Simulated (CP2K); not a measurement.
# 3-formylfuran: bond lengths and angles

3-formylfuran (C₅H₄O₂), its geometry optimised with PBE in CP2K. Hydrogen atoms carry no label.

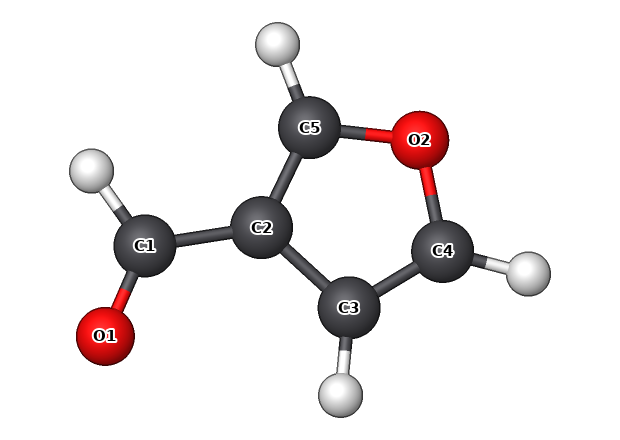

All atoms other than hydrogen lie in one plane, to within 0.01 Å. Among the bonds without hydrogen the shortest is an O–C bond with 1.228 Å, the longest a C–C bond with 1.458 Å. As a rule a carbon–carbon single bond measures about 1.54 Å, a double bond 1.34 Å and a triple bond 1.20 Å, so the lengths tell the bonds apart.

| bond | length (Å) |
| --- | --- |
| O1–C1 | 1.228 |
| C1–C2 | 1.458 |
| C2–C3 | 1.441 |
| C2–C5 | 1.376 |
| C3–C4 | 1.358 |
| C4–O2 | 1.388 |
| O2–C5 | 1.360 |

| angle | degrees |
| --- | --- |
| O1–C1–C2 | 123.9 |
| C1–C2–C3 | 128.0 |
| C1–C2–C5 | 125.8 |
| C3–C2–C5 | 106.2 |
| C2–C3–C4 | 106.2 |
| C3–C4–O2 | 110.4 |
| C4–O2–C5 | 106.7 |
| C2–C5–O2 | 110.4 |

The run (CP2K, relaxation, PBE, C5H4O2, 11 atoms, basis TZV2P-MOLOPT) took 3.6 min on 2 threads of Arm Neoverse V1, shared host.
